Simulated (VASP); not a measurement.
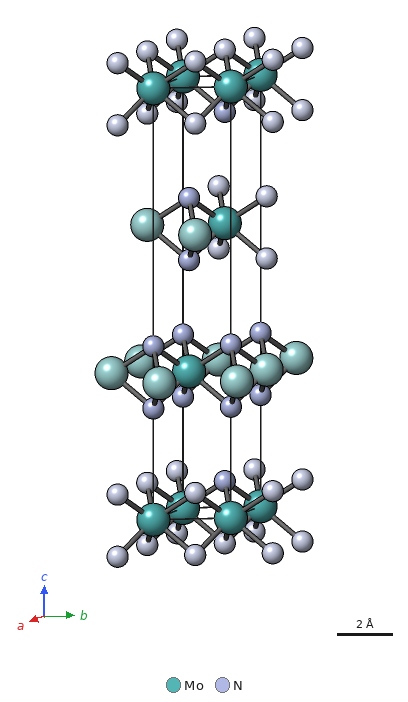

Figure 1. The input geometry (ball-and-stick view of the cell 3 times as large as that of the calculation, set on its symmetry axes, seen slightly off an axis; neighbours outside the cell are drawn fainter). Near neighbours in the crystal (not all of them lie inside the picture): Mo has 6 N at 1.98 to 2.04 Å; N has 3 Mo at 1.98 to 2.04 Å.

## MoN₂: geometry relaxation (part 1 of 6)

MoN₂ (R3m, 3 atoms in the cell), computed with Kohn-Sham DFT of a periodic cell, PBE with D3(BJ), VASP PAW PBE potentials, recommended, no spin polarisation (VASP 6.6.1).

**OSZICAR**
```
N       E                     dE             d eps       ncg     rms          rms(c)
DAV:   1     0.184222047889E+03    0.18422E+03   -0.13903E+04  6064   0.148E+03
DAV:   2    -0.266638890423E+02   -0.21089E+03   -0.20888E+03  8144   0.397E+02
DAV:   3    -0.323725600885E+02   -0.57087E+01   -0.57024E+01  6816   0.715E+01
DAV:   4    -0.324395678460E+02   -0.67008E-01   -0.66969E-01  8504   0.721E+00
DAV:   5    -0.324401392049E+02   -0.57136E-03   -0.57128E-03  6720   0.609E-01    0.457E+01
DAV:   6    -0.313956115275E+02    0.10445E+01   -0.14564E+02  6344   0.609E+01    0.174E+01
DAV:   7    -0.265408606065E+02    0.48548E+01   -0.58685E+01  6608   0.445E+01    0.136E+01
DAV:   8    -0.263183083741E+02    0.22255E+00   -0.10467E+01  8336   0.171E+01    0.663E+00
DAV:   9    -0.259633071963E+02    0.35500E+00   -0.42872E+00  7792   0.837E+00    0.200E+00
DAV:  10    -0.259445294649E+02    0.18778E-01   -0.24257E-01  6840   0.300E+00    0.600E-01
DAV:  11    -0.259435466087E+02    0.98286E-03   -0.18003E-02  6784   0.950E-01    0.319E-01
DAV:  12    -0.259433610673E+02    0.18554E-03   -0.25553E-03  6728   0.345E-01    0.735E-02
DAV:  13    -0.259433651302E+02   -0.40629E-05   -0.43216E-04  8288   0.119E-01    0.338E-02
DAV:  14    -0.259433727647E+02   -0.76345E-05   -0.61158E-05  7488   0.576E-02    0.143E-02
DAV:  15    -0.259433750906E+02   -0.23258E-05   -0.35717E-06  6488   0.177E-02    0.416E-03
DAV:  16    -0.259433755644E+02   -0.47379E-06   -0.80265E-07  7608   0.672E-03    0.190E-03
DAV:  17    -0.259433755490E+02    0.15371E-07   -0.20537E-07  4496   0.314E-03
   1 F= -.26684860E+02 E0= -.26684448E+02  d E =-.266849E+02
       N       E                     dE             d eps       ncg     rms          rms(c)
DAV:   1    -0.312489997118E+02   -0.53056E+01   -0.19462E+02  6048   0.155E+02    0.199E+01
DAV:   2    -0.306604249275E+02    0.58857E+00   -0.73566E+01  7064   0.547E+01    0.161E+01
DAV:   3    -0.261682157277E+02    0.44922E+01   -0.25186E+01  6544   0.220E+01    0.955E+00
DAV:   4    -0.259385182810E+02    0.22970E+00   -0.27094E+00  6696   0.128E+01    0.276E+00
DAV:   5    -0.260146399304E+02   -0.76122E-01   -0.22869E+00  9800   0.609E+00    0.305E+00
DAV:   6    -0.259019674832E+02    0.11267E+00   -0.76156E-01  8304   0.367E+00    0.101E+00
DAV:   7    -0.259072509137E+02   -0.52834E-02   -0.73824E-02  6432   0.149E+00    0.509E-01
DAV:   8    -0.259044849470E+02    0.27660E-02   -0.12261E-02  6568   0.557E-01    0.107E-01
DAV:   9    -0.259046310709E+02   -0.14612E-03   -0.39425E-04  6872   0.135E-01    0.851E-02
DAV:  10    -0.259046020860E+02    0.28985E-04   -0.24611E-04  7488   0.782E-02    0.168E-02
DAV:  11    -0.259046035953E+02   -0.15093E-05   -0.10914E-05  7344   0.229E-02    0.119E-02
DAV:  12    -0.259046048367E+02   -0.12414E-05   -0.16632E-06  7584   0.955E-03    0.370E-03
DAV:  13    -0.259046049649E+02   -0.12817E-06   -0.53693E-07  5592   0.392E-03    0.916E-04
DAV:  14    -0.259046050043E+02   -0.39473E-07   -0.35288E-08  3232   0.142E-03
   2 F= -.26537708E+02 E0= -.26537029E+02  d E =0.147152E+00
       N       E                     dE             d eps       ncg     rms          rms(c)
DAV:   1    -0.277677142672E+02   -0.18631E+01   -0.61693E+01  6048   0.859E+01    0.195E+01
DAV:   2    -0.265893224090E+02    0.11784E+01   -0.63730E+00  6088   0.226E+01    0.475E+00
DAV:   3    -0.265421405443E+02    0.47182E-01   -0.73064E+00  7088   0.110E+01    0.527E+00
DAV:   4    -0.261586042267E+02    0.38354E+00   -0.26223E+00  7096   0.977E+00    0.149E+00
DAV:   5    -0.261659640314E+02   -0.73598E-02   -0.26693E-01  7992   0.306E+00    0.175E+00
DAV:   6    -0.261568579582E+02    0.91061E-02   -0.14397E-01  8608   0.169E+00    0.715E-01
DAV:   7    -0.261555999358E+02    0.12580E-02   -0.15588E-02  8280   0.650E-01    0.171E-01
DAV:   8    -0.261556393589E+02   -0.39423E-04   -0.74968E-04  6072   0.206E-01    0.572E-02
DAV:   9    -0.261556341802E+02    0.51786E-05   -0.14875E-05  7968   0.358E-02    0.373E-02
DAV:  10    -0.261556310257E+02    0.31545E-05   -0.27511E-05  8384   0.308E-02    0.929E-03
DAV:  11    -0.261556305352E+02    0.49055E-06   -0.13646E-06  6200   0.104E-02    0.348E-03
DAV:  12    -0.261556305017E+02    0.33482E-07   -0.10787E-07  3944   0.251E-03
   3 F= -.26849804E+02 E0= -.26849453E+02  d E =-.164944E+00
       N       E                     dE             d eps       ncg     rms          rms(c)
DAV:   1    -0.267737347453E+02   -0.61810E+00   -0.23808E+01  6048   0.505E+01    0.609E+00
DAV:   2    -0.268515911746E+02   -0.77856E-01   -0.11687E+01  6200   0.171E+01    0.617E+00
DAV:   3    -0.262412920634E+02    0.61030E+00   -0.29055E+00  6216   0.105E+01    0.153E+00
DAV:   4    -0.262233894748E+02    0.17903E-01   -0.31777E-01  6680   0.396E+00    0.977E-01
DAV:   5    -0.262170493947E+02    0.63401E-02   -0.60835E-02  8736   0.132E+00    0.542E-01
DAV:   6    -0.262146549598E+02    0.23944E-02   -0.24729E-02  8320   0.746E-01    0.182E-01
DAV:   7    -0.262149302858E+02   -0.27533E-03   -0.14342E-03  7144   0.308E-01    0.620E-02
DAV:   8    -0.262149239479E+02    0.63379E-05   -0.21778E-04  6912   0.902E-02    0.282E-02
DAV:   9    -0.262149443420E+02   -0.20394E-04   -0.50280E-05  6304   0.523E-02    0.514E-03
DAV:  10    -0.262149464389E+02   -0.20968E-05   -0.23790E-06  7928   0.130E-02    0.292E-03
DAV:  11    -0.262149469537E+02   -0.51483E-06   -0.89524E-07  7368   0.665E-03    0.106E-03
DAV:  12    -0.262149469150E+02    0.38661E-07   -0.64397E-08  3488   0.182E-03
   4 F= -.26919888E+02 E0= -.26919471E+02  d E =-.700841E-01
       N       E                     dE             d eps       ncg     rms          rms(c)
DAV:   1    -0.262149670027E+02   -0.20049E-04   -0.93851E-03  6048   0.996E-01    0.115E-01
DAV:   2    -0.262149136188E+02    0.53384E-04   -0.31057E-03  6168   0.327E-01    0.114E-01
DAV:   3    -0.262147499030E+02    0.16372E-03   -0.13109E-03  6520   0.188E-01    0.366E-02
DAV:   4    -0.262147372139E+02    0.12689E-04   -0.19968E-04  7208   0.859E-02    0.228E-02
DAV:   5    -0.262147304542E+02    0.67596E-05   -0.59665E-05  8576   0.415E-02    0.606E-03
DAV:   6    -0.262147307376E+02   -0.28340E-06   -0.33875E-06  7008   0.126E-02    0.227E-03
DAV:   7    -0.262147309631E+02   -0.22550E-06   -0.27106E-07  5536   0.427E-03    0.795E-04
DAV:   8    -0.262147310272E+02   -0.64023E-07   -0.33206E-08  3032   0.118E-03
   5 F= -.26919906E+02 E0= -.26919484E+02  d E =-.701018E-01
       N       E                     dE             d eps       ncg     rms          rms(c)
DAV:   1    -0.262978066327E+02   -0.83076E-01   -0.40614E+00  6048   0.183E+01    0.165E+00
DAV:   2    -0.263161208333E+02   -0.18314E-01   -0.15105E+00  6176   0.645E+00    0.284E+00
DAV:   3    -0.262285480920E+02    0.87573E-01   -0.46379E-01  6160   0.369E+00    0.489E-01
DAV:   4    -0.262259529814E+02    0.25951E-02   -0.47569E-02  6504   0.149E+00    0.292E-01
DAV:   5    -0.262250238453E+02    0.92914E-03   -0.10033E-02  8704   0.541E-01    0.166E-01
DAV:   6    -0.262249468627E+02    0.76983E-04   -0.13826E-03  7520   0.199E-01    0.117E-01
DAV:   7    -0.262249748273E+02   -0.27965E-04   -0.17106E-04  7592   0.108E-01    0.201E-02
DAV:   8    -0.262249716509E+02    0.31764E-05   -0.32397E-05  6928   0.324E-02    0.681E-03
DAV:   9    -0.262249728102E+02   -0.11594E-05   -0.26616E-06  6264   0.133E-02    0.201E-03
DAV:  10    -0.262249731846E+02   -0.37434E-06   -0.29671E-07  7000   0.420E-03    0.106E-03
DAV:  11    -0.262249732319E+02   -0.47324E-07   -0.72134E-08  3832   0.207E-03
   6 F= -.26935091E+02 E0= -.26934595E+02  d E =-.151856E-01
       N       E                     dE             d eps       ncg     rms          rms(c)
DAV:   1    -0.269004716779E+02   -0.67550E+00   -0.36979E+01  6048   0.551E+01    0.505E+00
DAV:   2    -0.269752025255E+02   -0.74731E-01   -0.14526E+01  6392   0.189E+01    0.743E+00
DAV:   3    -0.262684599062E+02    0.70674E+00   -0.37651E+00  6744   0.107E+01    0.169E+00
DAV:   4    -0.262674348528E+02    0.10251E-02   -0.65179E-01  7256   0.467E+00    0.146E+00
DAV:   5    -0.262353931705E+02    0.32042E-01   -0.22987E-01  8248   0.268E+00    0.521E-01
DAV:   6    -0.262343882623E+02    0.10049E-02   -0.28230E-02  6288   0.931E-01    0.406E-01
DAV:   7    -0.262345061483E+02   -0.11789E-03   -0.41024E-03  7968   0.432E-01    0.107E-01
DAV:   8    -0.262343706404E+02    0.13551E-03   -0.10833E-03  8096   0.194E-01    0.243E-02
DAV:   9    -0.262343726982E+02   -0.20579E-05   -0.58008E-05  6240   0.616E-02    0.959E-03
DAV:  10    -0.262343752084E+02   -0.25101E-05   -0.94853E-06  6928   0.209E-02    0.459E-03
DAV:  11    -0.262343753523E+02   -0.14398E-06   -0.63393E-07  7744   0.649E-03    0.224E-03
DAV:  12    -0.262343754159E+02   -0.63574E-07   -0.58903E-07  6528   0.474E-03
   7 F= -.26961131E+02 E0= -.26960445E+02  d E =-.412256E-01
       N       E                     dE             d eps       ncg     rms          rms(c)
DAV:   1    -0.262423520577E+02   -0.79767E-02   -0.24962E-01  6048   0.480E+00    0.634E-01
DAV:   2    -0.262440397457E+02   -0.16877E-02   -0.12659E-01  6232   0.205E+00    0.799E-01
DAV:   3    -0.262361921499E+02    0.78476E-02   -0.52598E-02  6128   0.110E+00    0.128E-01
DAV:   4    -0.262358953280E+02    0.29682E-03   -0.40728E-03  6168   0.490E-01    0.810E-02
DAV:   5    -0.262358694006E+02    0.25927E-04   -0.39346E-04  8744   0.116E-01    0.647E-02
DAV:   6    -0.262358779784E+02   -0.85777E-05   -0.12977E-04  7600   0.757E-02    0.297E-02
DAV:   7    -0.262358757750E+02    0.22034E-05   -0.30553E-05  6888   0.366E-02    0.499E-03
DAV:   8    -0.262358751799E+02    0.59502E-06   -0.20609E-06  7464   0.955E-03    0.129E-03
DAV:   9    -0.262358751192E+02    0.60787E-07   -0.16510E-07  3752   0.336E-03
   8 F= -.26965610E+02 E0= -.26964916E+02  d E =-.447915E-02
       N       E                     dE             d eps       ncg     rms          rms(c)
DAV:   1    -0.262981831391E+02   -0.62308E-01   -0.22616E+00  6048   0.144E+01    0.192E+00
DAV:   2    -0.263043222082E+02   -0.61391E-02   -0.11494E+00  6224   0.604E+00    0.214E+00
DAV:   3    -0.262431841940E+02    0.61138E-01   -0.42718E-01  6400   0.314E+00    0.414E-01
DAV:   4    -0.262422143587E+02    0.96984E-03   -0.50592E-02  6840   0.139E+00    0.391E-01
DAV:   5    -0.262398819986E+02    0.23324E-02   -0.15772E-02  7976   0.808E-01    0.161E-01
DAV:   6    -0.262400195599E+02   -0.13756E-03   -0.11556E-03  6416   0.245E-01    0.104E-01
DAV:   7    -0.262399842276E+02    0.35332E-04   -0.26503E-04  7304   0.970E-02    0.212E-02
DAV:   8    -0.262399762328E+02    0.79948E-05   -0.45605E-05  7984   0.425E-02    0.800E-03
DAV:   9    -0.262399751867E+02    0.10461E-05   -0.34397E-06  6928   0.140E-02    0.399E-03
DAV:  10    -0.262399753409E+02   -0.15423E-06   -0.32362E-07  6904   0.436E-03    0.135E-03
DAV:  11    -0.262399752065E+02    0.13441E-06   -0.26822E-08  3056   0.134E-03    0.802E-04
DAV:  12    -0.262399752195E+02   -0.12987E-07   -0.25725E-08  3032   0.122E-03
   9 F= -.26978795E+02 E0= -.26978163E+02  d E =-.176634E-01
       N       E                     dE             d eps       ncg     rms          rms(c)
DAV:   1    -0.264845659152E+02   -0.24459E+00   -0.91858E+00  6048   0.291E+01    0.402E+00
DAV:   2    -0.265047439904E+02   -0.20178E-01   -0.50766E+00  6216   0.124E+01    0.420E+00
DAV:   3    -0.262580606890E+02    0.24668E+00   -0.15821E+00  6552   0.636E+00    0.826E-01
DAV:   4    -0.262520650471E+02    0.59956E-02   -0.18772E-01  6912   0.274E+00    0.647E-01
DAV:   5    -0.262452486354E+02    0.68164E-02   -0.53206E-02  7952   0.155E+00    0.298E-01
DAV:   6    -0.262456552607E+02   -0.40663E-03   -0.59816E-03  6224   0.454E-01    0.261E-01
DAV:   7    -0.262455310166E+02    0.12424E-03   -0.11894E-03  7792   0.203E-01    0.501E-02
DAV:   8    -0.262454861885E+02    0.44828E-04   -0.31313E-04  6376   0.109E-01    0.158E-02
DAV:   9    -0.262454854038E+02    0.78470E-06   -0.11825E-05  8368   0.307E-02    0.509E-03
DAV:  10    -0.262454852806E+02    0.12321E-06   -0.69678E-07  6608   0.624E-03    0.331E-03
DAV:  11    -0.262454853348E+02   -0.54242E-07   -0.27051E-07  5800   0.416E-03
  10 F= -.27003126E+02 E0= -.27002733E+02  d E =-.419952E-01
       N       E                     dE             d eps       ncg     rms          rms(c)
DAV:   1    -0.272082405258E+02   -0.96276E+00   -0.37744E+01  6048   0.591E+01    0.846E+00
DAV:   2    -0.270850090581E+02    0.12323E+00   -0.18750E+01  6144   0.241E+01    0.758E+00
DAV:   3    -0.262870782130E+02    0.79793E+00   -0.56099E+00  6752   0.122E+01    0.160E+00
DAV:   4    -0.262541109241E+02    0.32967E-01   -0.62821E-01  6992   0.542E+00    0.106E+00
DAV:   5    -0.262360458881E+02    0.18065E-01   -0.14883E-01  8032   0.271E+00    0.630E-01
DAV:   6    -0.262374711319E+02   -0.14252E-02   -0.15911E-02  6216   0.790E-01    0.531E-01
DAV:   7    -0.262371097304E+02    0.36140E-03   -0.37536E-03  7744   0.364E-01    0.829E-02
DAV:   8    -0.262369941181E+02    0.11561E-03   -0.90186E-04  6320   0.185E-01    0.288E-02
DAV:   9    -0.262369918321E+02    0.22860E-05   -0.37105E-05  8000   0.553E-02    0.906E-03
DAV:  10    -0.262369913798E+02    0.45235E-06   -0.22079E-06  6936   0.118E-02    0.539E-03
DAV:  11    -0.262369915505E+02   -0.17069E-06   -0.63223E-07  7344   0.660E-03    0.318E-03
DAV:  12    -0.262369913894E+02    0.16110E-06   -0.37081E-08  3240   0.192E-03    0.411E-04
DAV:  13    -0.262369914136E+02   -0.24193E-07   -0.97513E-09  3112   0.821E-04
  11 F= -.27034837E+02 E0= -.27034620E+02  d E =-.737061E-01
       N       E                     dE             d eps       ncg     rms          rms(c)
DAV:   1    -0.299771374151E+02   -0.37401E+01   -0.15768E+02  6048   0.122E+02    0.179E+01
DAV:   2    -0.282920476657E+02    0.16851E+01   -0.55264E+01  6056   0.450E+01    0.122E+01
DAV:   3    -0.262994797468E+02    0.19926E+01   -0.16436E+01  6896   0.215E+01    0.322E+00
DAV:   4    -0.260959782515E+02    0.20350E+00   -0.18914E+00  6680   0.110E+01    0.175E+00
DAV:   5    -0.260706176564E+02    0.25361E-01   -0.24675E-01  8280   0.391E+00    0.162E+00
DAV:   6    -0.260746241748E+02   -0.40065E-02   -0.23582E-02  6352   0.122E+00    0.868E-01
DAV:   7    -0.260730326182E+02    0.15916E-02   -0.12488E-02  7040   0.725E-01    0.878E-02
DAV:   8    -0.260729095821E+02    0.12304E-03   -0.81018E-04  6864   0.217E-01    0.383E-02
DAV:   9    -0.260728994343E+02    0.10148E-04   -0.79336E-05  7928   0.787E-02    0.119E-02
DAV:  10    -0.260728997983E+02   -0.36398E-06   -0.62140E-06  6376   0.211E-02    0.500E-03
DAV:  11    -0.260728995391E+02    0.25915E-06   -0.32987E-07  6864   0.462E-03    0.239E-03
DAV:  12    -0.260728994396E+02    0.99522E-07   -0.75577E-08  3176   0.222E-03
  12 F= -.26961095E+02 E0= -.26960806E+02  d E =0.366524E-04
       N       E                     dE             d eps       ncg     rms          rms(c)
DAV:   1    -0.291789832965E+02   -0.31061E+01   -0.11632E+02  6048   0.107E+02    0.117E+01
DAV:   2    -0.291162985869E+02    0.62685E-01   -0.61558E+01  6400   0.477E+01    0.132E+01
DAV:   3    -0.263596170389E+02    0.27567E+01   -0.18183E+01  6424   0.213E+01    0.351E+00
DAV:   4    -0.262796744670E+02    0.79943E-01   -0.16463E+00  7472   0.883E+00    0.199E+00
DAV:   5    -0.262246235459E+02    0.55051E-01   -0.57726E-01  7752   0.399E+00    0.692E-01
DAV:   6    -0.262221759181E+02    0.24476E-02   -0.38462E-02  6248   0.137E+00    0.479E-01
DAV:   7    -0.262224706523E+02   -0.29473E-03   -0.17114E-02  8448   0.802E-01    0.217E-01
DAV:   8    -0.262220226669E+02    0.44799E-03   -0.35264E-03  7904   0.389E-01    0.636E-02
DAV:   9    -0.262220143798E+02    0.82871E-05   -0.24017E-04  7560   0.116E-01    0.229E-02
DAV:  10    -0.262220174937E+02   -0.31140E-05   -0.19164E-05  8136   0.321E-02    0.538E-03
DAV:  11    -0.262220180365E+02   -0.54272E-06   -0.17663E-06  6904   0.869E-03    0.244E-03
DAV:  12    -0.262220180138E+02    0.22702E-07   -0.49769E-07  5920   0.475E-03
  13 F= -.27034005E+02 E0= -.27033838E+02  d E =-.728741E-01
       N       E                     dE             d eps       ncg     rms          rms(c)
DAV:   1    -0.262294448737E+02   -0.74268E-02   -0.49563E-01  6048   0.686E+00    0.911E-01
DAV:   2    -0.262255986014E+02    0.38463E-02   -0.19220E-01  6168   0.268E+00    0.771E-01
DAV:   3    -0.262178030501E+02    0.77956E-02   -0.69094E-02  7032   0.125E+00    0.182E-01
DAV:   4    -0.262172340239E+02    0.56903E-03   -0.73097E-03  7200   0.588E-01    0.984E-02
DAV:   5    -0.262170783668E+02    0.15566E-03   -0.13039E-03  8080   0.270E-01    0.761E-02
DAV:   6    -0.262171086831E+02   -0.30316E-04   -0.15068E-04  6480   0.941E-02    0.318E-02
DAV:   7    -0.262170962181E+02    0.12465E-04   -0.57728E-05  6408   0.471E-02    0.684E-03
DAV:   8    -0.262170955362E+02    0.68191E-06   -0.44368E-06  8344   0.137E-02    0.226E-03
DAV:   9    -0.262170954408E+02    0.95346E-07   -0.15985E-07  4264   0.309E-03
  14 F= -.27033909E+02 E0= -.27033772E+02  d E =-.727777E-01
       N       E                     dE             d eps       ncg     rms          rms(c)
DAV:   1    -0.262434867928E+02   -0.26391E-01   -0.19692E+00  6048   0.127E+01    0.116E+00
DAV:   2    -0.262362526650E+02    0.72341E-02   -0.41757E-01  6192   0.403E+00    0.122E+00
DAV:   3    -0.262189895453E+02    0.17263E-01   -0.13698E-01  6728   0.176E+00    0.284E-01
DAV:   4    -0.262179713705E+02    0.10182E-02   -0.14995E-02  7048   0.862E-01    0.197E-01
DAV:   5    -0.262176209897E+02    0.35038E-03   -0.30985E-03  7904   0.418E-01    0.168E-01
DAV:   6    -0.262177455812E+02   -0.12459E-03   -0.56191E-04  6248   0.168E-01    0.642E-02
DAV:   7    -0.262176659826E+02    0.79599E-04   -0.34607E-04  6192   0.108E-01    0.867E-03
DAV:   8    -0.262176650638E+02    0.91884E-06   -0.11860E-05  8040   0.255E-02    0.510E-03
DAV:   9    -0.262176646317E+02    0.43204E-06   -0.29192E-07  6216   0.460E-03    0.233E-03
DAV:  10    -0.262176644760E+02    0.15574E-06   -0.58045E-08  3064   0.178E-03    0.940E-04
DAV:  11    -0.262176644540E+02    0.21973E-07   -0.11048E-08  3032   0.103E-03
  15 F= -.27042396E+02 E0= -.27042240E+02  d E =-.848658E-02
       N       E                     dE             d eps       ncg     rms          rms(c)
DAV:   1    -0.264000137311E+02   -0.18235E+00   -0.14535E+01  6048   0.345E+01    0.336E+00
DAV:   2    -0.263691376340E+02    0.30876E-01   -0.35930E+00  6192   0.114E+01    0.361E+00
DAV:   3    -0.262135306186E+02    0.15561E+00   -0.10909E+00  6528   0.519E+00    0.760E-01
DAV:   4    -0.262068909773E+02    0.66396E-02   -0.10919E-01  6520   0.247E+00    0.574E-01
DAV:   5    -0.262044656896E+02    0.24253E-02   -0.22135E-02  7960   0.105E+00    0.463E-01
DAV:   6    -0.262052529202E+02   -0.78723E-03   -0.43550E-03  6376   0.427E-01    0.218E-01
DAV:   7    -0.262047290602E+02    0.52386E-03   -0.25601E-03  6272   0.271E-01    0.203E-02
DAV:   8    -0.262047225599E+02    0.65002E-05   -0.90109E-05  7688   0.702E-02    0.130E-02
DAV:   9    -0.262047207248E+02    0.18351E-05   -0.49221E-06  6928   0.165E-02    0.479E-03
DAV:  10    -0.262047206119E+02    0.11290E-06   -0.15381E-07  4968   0.370E-03    0.252E-03
DAV:  11    -0.262047204652E+02    0.14679E-06   -0.34198E-08  3240   0.184E-03    0.540E-04
```

Cost: the PBE+D3(BJ) cell relaxation behind this (3 atoms in its input) took 50 min of wall time on 4 MPI ranks of Intel Xeon Platinum 8375C (Ice Lake). The command was `mpirun -np 4 vasp_std > vasp.out`. The host was shared with other jobs, which can slow a run.
